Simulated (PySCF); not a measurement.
## Electronic structure of C₂H₈N₂O₂Si₂ (SMILES CC(=O)O[SiH]1N[SiH2]N1) in real space

```xyz
16

C    -3.1115   -0.0919   -0.3644
C    -1.8003    0.1236    0.3239
O    -1.6149    0.0258    1.5166
O    -0.8046    0.4382   -0.5032
Si    0.6880    0.7513    0.3057
N     1.9957    0.7031   -0.8293
Si    2.7433   -0.6784   -0.0578
N     1.4211   -0.6035    1.0830
H    -3.8897   -0.3214    0.3713
H    -3.0140   -0.9173   -1.0851
H    -3.3792    0.8067   -0.9390
H     0.4635    2.0186    1.0395
H     2.2379    1.2611   -1.6334
H     4.1050   -0.4349    0.5112
H     2.8239   -1.9242   -0.8828
H     1.1262   -1.1548    1.8744
```

Geometry: PBE0-D3(BJ)/def2-SVP.

These are results of PBE0/pcSseg-1, SCF density, gas phase, non-relativistic in PySCF 2.14.0, not measurements.

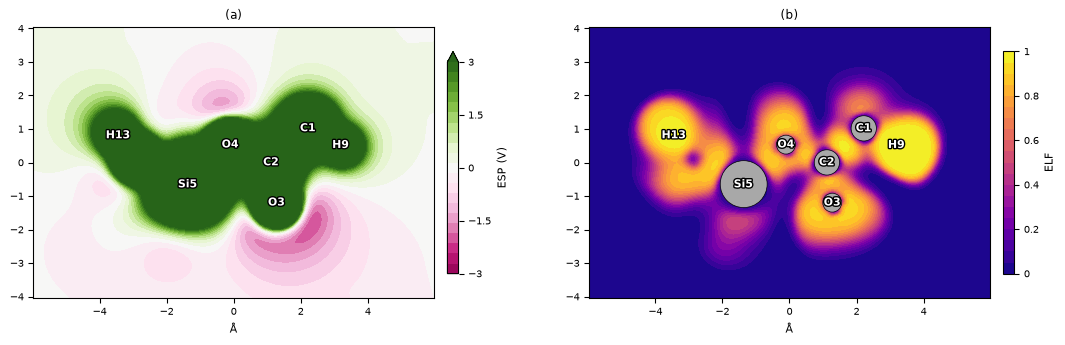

Figure 1. (a) electrostatic potential; (b) ELF on the plane of atoms C2, C1 and H9. Grey discs cover the atomic cores in the ELF map.

Question: What does the map show?

Answer: The section cuts through C, O, Si and H sites. C–O (1.21 Å): the ELF peaks at about 0.85 between the atoms (a multiple bond). C–C (1.50 Å): the ELF peaks at about 0.95 between the atoms, as expected for a covalent bond. Si–O (1.73 Å): the ELF peaks at about 0.90 between the atoms (a polar covalent bond). C–O (1.33 Å): the ELF peaks at about 0.90 between the atoms; a polar covalent bond. C–H (1.10 Å): the ELF climbs to about 1 towards the hydrogen, as it does in any bond to H: a covalent bond by its length. The ELF also peaks beside O3, N6 and O4, away from the bonds: lone-pair regions. In this plane, outside the dense part of the molecule, the potential is most negative (−2.1 V) near O3.

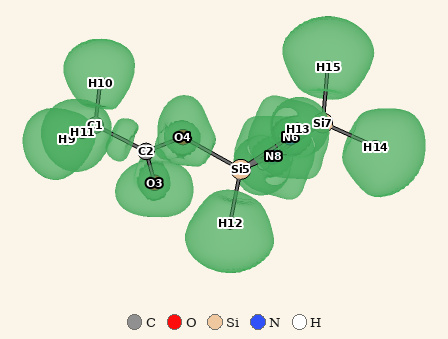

Figure 2. Isosurface of the ELF at 0.75 (green), seen from one side. Core shells and regions of very low density are left out.

Question: Identify the bonds, lone pairs and shells in this picture.

Answer: The ELF exceeds this value in one region between bonded C–C atoms (shared pairs), six regions around hydrogen nuclei, two regions on O in which the atom's valence shell and bonds are merged and two joined regions spread over several atoms (H, N), in which their bonds and any lone pairs are merged.

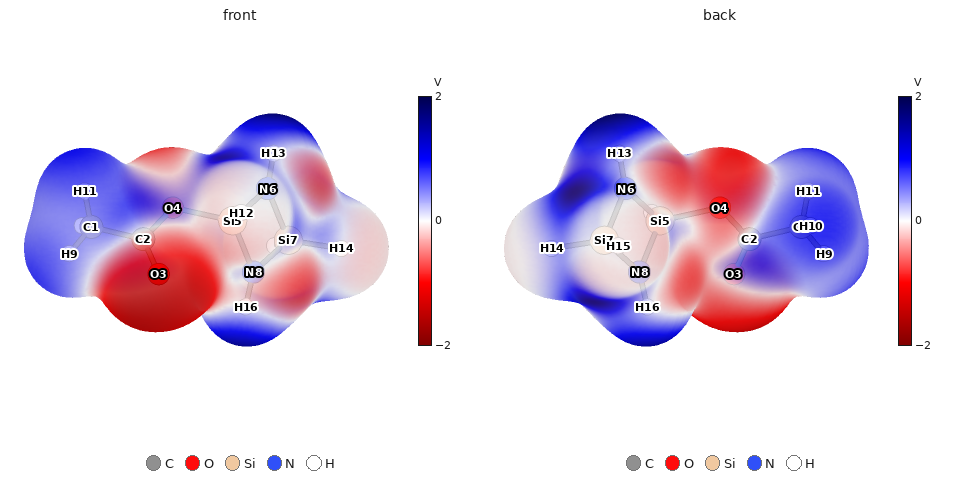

Figure 3. The molecular electrostatic potential painted on the density surface at 0.002 e/bohr³, seen from the front and from behind; the colour scale runs from red (negative) to blue (positive).

Question: Describe the electrostatic potential map.

Answer: The most negative region (about −1.6 V) lies over O3, the most positive (about +1.7 V) over Si7 and H13. O3 is a likely acceptor of a hydrogen bond.

Timing: the PBE0/pcSseg-1 NMR shielding run behind this (16 atoms in its input) took 37 s on one thread of Arm Neoverse V2, with a peak memory of 0.96 GiB. The host was shared with other jobs, which can slow a run.
